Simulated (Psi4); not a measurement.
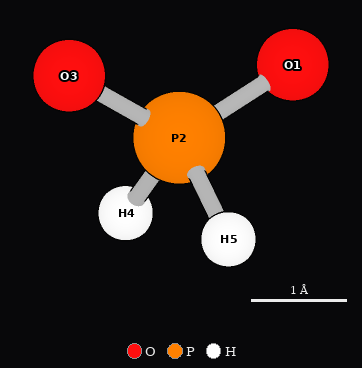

Fig. 1: The structure (ball-and-stick view, seen at a tilt; atoms are numbered from 1 in the order of the input). Bond lengths as drawn: H–P 1.44 Å and O–P 1.53 Å.

# Frequency calculation of PH2O2 (charge −1)

The run: frequency calculation of PH2O2, charge −1, SMILES O=[PH2][O-]. Method and program: TPSS/6-31+G*, RKS, dispersion D3(BJ) (Psi4 1.11).

The geometry was optimised with TPSS/6-31+G*.

### Input (run_ase.py)
```python
import numpy as np
from ase.calculators.psi4 import Psi4
from ase.io import read
from ase.vibrations import Vibrations

mol = read('h2o2p.xyz')
calc = Psi4(atoms=mol, method='tpss-d3bj2b', basis='6-31+G*', memory='1600MB', num_threads=1, charge=-1, multiplicity=1, label='h2o2p', reference='rks')
mol.calc = calc

vib = Vibrations(mol, delta=0.01)
vib.run()
vib.summary()
```

### File h2o2p.xyz
```
5
H2O2P
O     -0.630450     0.474348     1.367924
P      0.029923    -0.036887     0.083780
O      1.135183    -1.096500     0.047032
H     -1.019830    -0.464679    -0.810559
H      0.495647     1.110771    -0.658352
```

Hardware: 1 thread of Intel Xeon (Sapphire Rapids), 64 GiB of memory available, shared host.

Run as:
```bash
python run_ase.py
```

### What the program printed
```
gradient() will perform analytic gradient computation.

   => Loading Basis Set <=

    Name: 6-31+G*
    Role: ORBITAL
    Keyword: BASIS

   => TPSS-D3(BJ): Empirical Dispersion <=

        s6 =       1.000000
        s8 =       1.943500
        a1 =       0.453500
        a2 =       4.475200

         ---------------------------------------------------------
                                   SCF
                              RKS Reference
                        1 Threads,   1525 MiB Core
         ---------------------------------------------------------

  ==> Geometry <==

    Molecular point group: c1
    Full point group: C1

    Geometry (in Angstrom), charge = -1, multiplicity = 1:

       Center              X                  Y                   Z               Mass
    ------------   -----------------  -----------------  -----------------  -----------------
         O           -0.760825550750     0.635055471790     1.002318697613    15.994914619570
         P           -0.100452550750     0.123820471790    -0.281825302387    30.973761998420
         O            1.004807449250    -0.935792528210    -0.318573302387    15.994914619570
         H           -1.150205550750    -0.303971528210    -1.176164302387     1.007825032230
         H            0.365271449250     1.271478471790    -1.013957302387     1.007825032230

  Running in c1 symmetry.

  Rotational constants: A =      1.22101  B =      0.27617  C =      0.24081 [cm^-1]
  Rotational constants: A =  36604.90644  B =   8279.35439  C =   7219.21680 [MHz]
  Nuclear repulsion =  113.733756158334458

  Charge       = -1
  Multiplicity = 1
  Electrons    = 34
  Nalpha       = 17
  Nbeta        = 17

  ==> Algorithm <==

  SCF Algorithm Type is DF.
  DIIS enabled.
  MOM disabled.
  Fractional occupation disabled.
  Guess Type is SAD.
  Energy threshold   = 1.00e-08
  Density threshold  = 1.00e-08
  Integral threshold = 1.00e-12

  ==> Primary Basis <==

  Basis Set: 6-31+G*
    Blend: 6-31+G*
    Number of shells: 30
    Number of basis functions: 65
    Number of Cartesian functions: 65
    Spherical Harmonics?: false
    Max angular momentum: 2

  ==> DFT Potential <==

   => LibXC <=

    Version 7.1.2

   => Composite Functional: TPSS-D3BJ2B <=

    TPSS Meta-GGA XC Functional

    Deriv               =              1
    GGA                 =           TRUE
    Meta                =           TRUE

    Exchange Hybrid     =          FALSE
    MP2 Hybrid          =          FALSE

   => Exchange Functionals <=

    1.0000   XC_MGGA_X_TPSS

   => Correlation Functionals <=

    1.0000   XC_MGGA_C_TPSS

   => LibXC Density Thresholds  <==

    XC_MGGA_C_TPSS:  1.00E-15
    XC_MGGA_X_TPSS:  1.00E-15

   => Molecular Quadrature <=

    Radial Scheme          =       TREUTLER
    Pruning Scheme         =           NONE
    Nuclear Scheme         =       TREUTLER

    Blocking Scheme        =         OCTREE
    BS radius alpha        =              1
    Pruning alpha          =              1
    Radial Points          =             75
    Spherical Points       =            302
    Total Points           =         110080
    Total Blocks           =            882
    Max Points             =            256
    Max Functions          =             65
    Weights Tolerance      =       1.00E-15

   => Loading Basis Set <=

    Name: (6-31+G* AUX)
    Role: JKFIT
    Keyword: DF_BASIS_SCF

  ==> Integral Setup <==

  DFHelper Memory: AOs need 0.015 GiB; user supplied 0.642 GiB.
  SCF_SUBTYPE=INCORE selected. In-core MEM_DF algorithm will be used.
  Using in-core AOs.

  ==> MemDFJK: Density-Fitted J/K Matrices <==

    J tasked:                   Yes
    K tasked:                    No
    wK tasked:                   No
    Memory [MiB]:               657
    Algorithm:                 Core
    Schwarz Cutoff:           1E-12
    Mask sparsity (%):       0.1420
    Fitting Condition:        1E-10

   => Auxiliary Basis Set <=

  Basis Set: (6-31+G* AUX)
    Blend: HEAVY-AUG-CC-PVDZ-JKFIT
    Number of shells: 114
    Number of basis functions: 402
    Number of Cartesian functions: 402
    Spherical Harmonics?: false
    Max angular momentum: 3

  Cached 100.0% of DFT collocation blocks in 0.475 [GiB].

  Minimum eigenvalue in the overlap matrix is 2.3880160946E-03.
  Reciprocal condition number of the overlap matrix is 3.1243239898E-04.
    Using symmetric orthogonalization.

  ==> Pre-Iterations <==

  SCF Guess: Superposition of Atomic Densities via on-the-fly atomic UHF (no occupation information).

   -------------------------
    Irrep   Nso     Nmo
   -------------------------
     A         65      65
   -------------------------
    Total      65      65
   -------------------------

  ==> Iterations <==

                           Total Energy        Delta E     RMS |[F,P]|

   @DF-RKS iter SAD:  -492.72584683260237   -4.92726e+02   0.00000e+00
   @DF-RKS iter   1:  -492.60530755579680    1.20539e-01   1.71206e-02 ADIIS/DIIS
   @DF-RKS iter   2:  -484.37055380681960    8.23475e+00   4.71966e-02 ADIIS/DIIS
   @DF-RKS iter   3:  -493.07356289269671   -8.70301e+00   5.78214e-03 ADIIS/DIIS
   @DF-RKS iter   4:  -493.11511325148621   -4.15504e-02   1.62441e-03 ADIIS/DIIS
   @DF-RKS iter   5:  -493.12092708695752   -5.81384e-03   6.42411e-04 ADIIS/DIIS
   @DF-RKS iter   6:  -493.12150339730374   -5.76310e-04   3.21214e-04 ADIIS/DIIS
   @DF-RKS iter   7:  -493.12164284872301   -1.39451e-04   1.49246e-04 ADIIS/DIIS
   @DF-RKS iter   8:  -493.12168197085998   -3.91221e-05   1.58295e-05 DIIS
   @DF-RKS iter   9:  -493.12168243306979   -4.62210e-07   1.81414e-06 DIIS
   @DF-RKS iter  10:  -493.12168244153594   -8.46615e-09   1.81594e-07 DIIS
   @DF-RKS iter  11:  -493.12168244161342   -7.74776e-11   1.76021e-08 DIIS
   @DF-RKS iter  12:  -493.12168244161467   -1.25056e-12   3.52338e-09 DIIS
  Energy and wave function converged.

  ==> Post-Iterations <==

   Electrons on quadrature grid:
      Ntotal   =   34.0000069930 ; deviation = 6.993e-06

    Orbital Energies [Eh]
    ---------------------

    Doubly Occupied:

       1A    -76.490187     2A    -18.663630     3A    -18.663296
       4A     -6.235425     5A     -4.414756     6A     -4.414514
       7A     -4.413747     8A     -0.701670     9A     -0.652652
      10A     -0.329941    11A     -0.197747    12A     -0.159161
      13A     -0.129319    14A     -0.049138    15A     -0.039239
      16A     -0.030847    17A     -0.024346

    Virtual:

      18A      0.145733    19A      0.166736    20A      0.167125
      21A      0.171926    22A      0.278130    23A      0.294689
      24A      0.299607    25A      0.311096    26A      0.336631
      27A      0.357104    28A      0.360488    29A      0.390615
      30A      0.398845    31A      0.420420    32A      0.424105
      33A      0.482515    34A      0.587131    35A      0.601695
      36A      0.734740    37A      0.817415    38A      0.852812
      39A      0.856506    40A      0.867611    41A      1.026918
      42A      1.201298    43A      1.312959    44A      1.345118
      45A      1.368184    46A      1.398668    47A      1.405992
      48A      1.410076    49A      1.428636    50A      1.433675
      51A      1.627110    52A      1.667463    53A      1.989809
      54A      2.000186    55A      2.021483    56A      2.024407
      57A      2.095338    58A      2.176477    59A      2.251008
      60A      2.388106    61A      2.928310    62A      2.998465
      63A      3.656886    64A      4.120182    65A      4.151467

    Final Occupation by Irrep:
              A
    DOCC [    17 ]
    NA   [    17 ]
    NB   [    17 ]

  @DF-RKS Final Energy:  -493.12168244161467

   => Energetics <=

    Nuclear Repulsion Energy =            113.7337561583344581
    One-Electron Energy =                -914.2022650703189584
    Two-Electron Energy =                 348.8073708337709036
    DFT Exchange-Correlation Energy =     -41.4571306321470630
    Empirical Dispersion Energy =          -0.0034137312540037
    VV10 Nonlocal Energy =                  0.0000000000000000
    Total Energy =                       -493.1216824416146665

Computation Completed

Properties will be evaluated at   0.000000,   0.000000,   0.000000 [a0]

Properties computed using the SCF density matrix

 Multipole Moments:

 ------------------------------------------------------------------------------------
     Multipole            Electronic (a.u.)      Nuclear  (a.u.)        Total (a.u.)
 ------------------------------------------------------------------------------------

 L = 1.  Multiply by 2.5417464519 to convert [e a0] to [Debye]
 Dipole X            :          0.3804173           -0.6422559           -0.2618386
 Dipole Y            :         -0.4623784            0.7916395            0.3292611
 Dipole Z            :          1.0428882           -1.7905873           -0.7476990
 Magnitude           :                                                    0.8579197

 ------------------------------------------------------------------------------------

	total time  =          6 seconds =       0.10 minutes

         ------------------------------------------------------------
                                   SCF GRAD
         ------------------------------------------------------------

  ==> Geometry <==

    Molecular point group: c1
    Full point group: C1

    Geometry (in Angstrom), charge = -1, multiplicity = 1:

       Center              X                  Y                   Z               Mass
    ------------   -----------------  -----------------  -----------------  -----------------
         O           -0.760825550750     0.635055471790     1.002318697613    15.994914619570
         P           -0.100452550750     0.123820471790    -0.281825302387    30.973761998420
         O            1.004807449250    -0.935792528210    -0.318573302387    15.994914619570
         H           -1.150205550750    -0.303971528210    -1.176164302387     1.007825032230
         H            0.365271449250     1.271478471790    -1.013957302387     1.007825032230

  Nuclear repulsion =  113.733756158334458

  ==> Basis Set <==

  Basis Set: 6-31+G*
    Blend: 6-31+G*
    Number of shells: 30
    Number of basis functions: 65
    Number of Cartesian functions: 65
    Spherical Harmonics?: false
    Max angular momentum: 2

  ==> DFJKGrad: Density-Fitted SCF Gradients <==

    Gradient:                    1
    J tasked:                  Yes
    K tasked:                   No
    wK tasked:                  No
    Integrals threads:           1
    Memory [MiB]:             1144
    Schwarz Cutoff:          1E-12
    Fitting Condition:       1E-10

   => Auxiliary Basis Set <=

  Basis Set: (6-31+G* AUX)
    Blend: HEAVY-AUG-CC-PVDZ-JKFIT
    Number of shells: 114
    Number of basis functions: 402
    Number of Cartesian functions: 402
    Spherical Harmonics?: false
    Max angular momentum: 3

  ==> DFT Potential <==

   => LibXC <=

    Version 7.1.2

   => Composite Functional: TPSS-D3BJ2B <=

    TPSS Meta-GGA XC Functional

    Deriv               =              1
    GGA                 =           TRUE
    Meta                =           TRUE

    Exchange Hybrid     =          FALSE
    MP2 Hybrid          =          FALSE

   => Exchange Functionals <=

    1.0000   XC_MGGA_X_TPSS

   => Correlation Functionals <=

    1.0000   XC_MGGA_C_TPSS

   => LibXC Density Thresholds  <==

    XC_MGGA_C_TPSS:  1.00E-15
    XC_MGGA_X_TPSS:  1.00E-15

   => Molecular Quadrature <=

    Radial Scheme          =       TREUTLER
    Pruning Scheme         =           NONE
    Nuclear Scheme         =       TREUTLER

    Blocking Scheme        =         OCTREE
    BS radius alpha        =              1
    Pruning alpha          =              1
    Radial Points          =             75
    Spherical Points       =            302
    Total Points           =         110080
    Total Blocks           =            882
    Max Points             =            256
    Max Functions          =             65
    Weights Tolerance      =       1.00E-15

  -Total Gradient:
     Atom            X                  Y                   Z
    ------   -----------------  -----------------  -----------------
       1        0.000065048085     0.000382774752    -0.000153383939
       2        0.000251895948     0.001034692886    -0.001978959840
       3        0.000019420426     0.000108900693    -0.000027583159
       4        0.000562815497     0.000368218283     0.000443897147
       5       -0.000980207113    -0.001790875388     0.001486218868

	total time  =          1 seconds =       0.02 minutes
```

### Standard output
```
---------------------
  #    meV     cm^-1
---------------------
  0    6.2i     49.8i
  1    2.4i     19.4i
  2    1.0i      8.0i
  3    0.3i      2.4i
  4    0.1       1.0
  5    0.5       3.7
  6   51.7     417.2
  7   94.3     760.9
  8  109.5     882.8
  9  123.8     998.1
 10  133.5    1076.6
 11  145.2    1170.9
 12  148.1    1194.5
 13  267.2    2155.0
 14  276.0    2226.0
---------------------
Zero-point energy: 0.675 eV
```

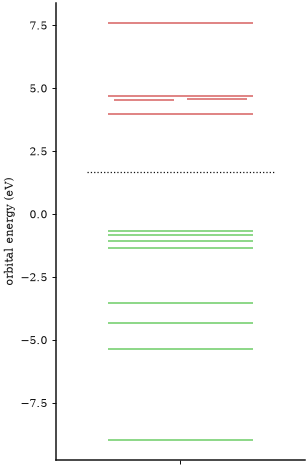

Fig. 2: Orbital energies near the frontier; the dotted line parts filled from empty levels, and levels within 0.02 eV of each other stand side by side. Highest filled −0.67 eV, lowest empty 3.96 eV, 4.63 eV apart.

### Results in brief

```csv
quantity,value
outcome,converged
total energy,−493.121698 hartree
dispersion energy,−0.003413 hartree
basis functions,65
HOMO,−0.67 eV
LUMO,3.96 eV
wall time,4.1 min
peak memory,1.2 GiB
```
